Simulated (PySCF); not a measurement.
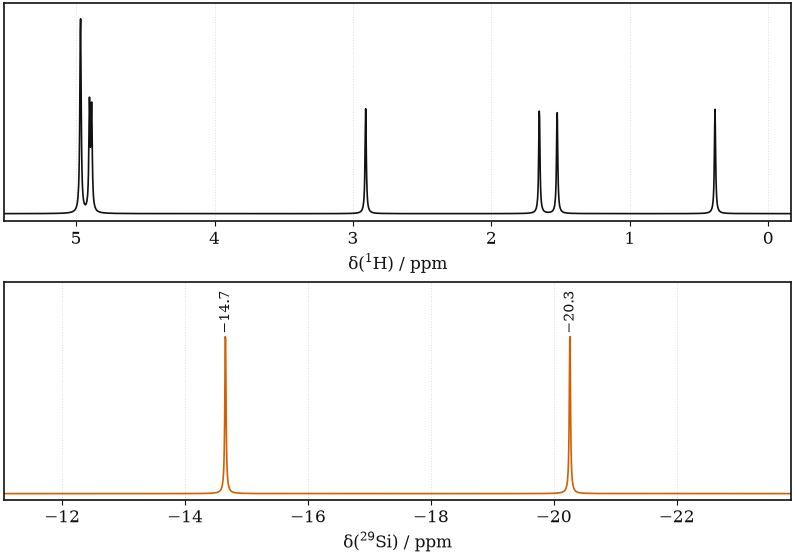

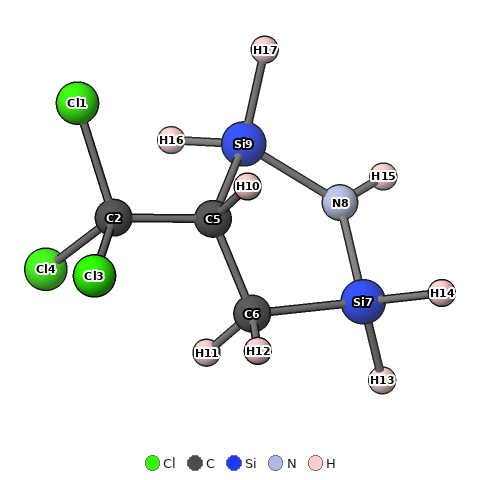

Spectrum and numbered structure of C₃H₈Cl₃NSi₂, SMILES ClC(Cl)(Cl)[C@H]1C[SiH2]N[SiH2]1. GIAO shifts, PBE0/pcSseg-1 (IEF-PCM methanol) with PySCF 2.14.0, at a PBE0-D3(BJ)/def2-SVP geometry (no frequency check), against TMS for ¹H and TMS for ²⁹Si computed at the same level. fully decoupled, line heights follow the number of nuclei, widths are arbitrary (no quadrupolar broadening); values of one conformer, averaged over methyl-type rotors and exact or near symmetry; other conformers aren't averaged in. Protons on N, O or S are those of the isolated molecule, without hydrogen bonds to neighbours or exchange.

**Assign the ¹H signals to the numbered atoms.**

| δ (ppm) | nuclei | atoms |
| --- | --- | --- |
| 4.97 | 1 | H13 |
| 4.97 | 1 | H17 |
| 4.90 | 1 | H14 |
| 4.89 | 1 | H16 |
| 2.91 | 1 | H10 |
| 1.65 | 1 | H11 |
| 1.53 | 1 | H12 |
| 0.38 | 1 | H15 |

The order of signals that lie close, as those under 0.08 ppm apart, is within the error of the method.

**Which atoms give which ²⁹Si line?**

```
δ (ppm)  nuclei  atoms
  −14.7       1    Si7
  −20.3       1    Si9
```

Cost: the PBE0/pcSseg-1 NMR shielding run behind this (17 atoms in its input) took 99 s on one thread of Arm Neoverse N1, with a peak memory of 1.4 GiB. The host was shared with other jobs, which can slow a run.
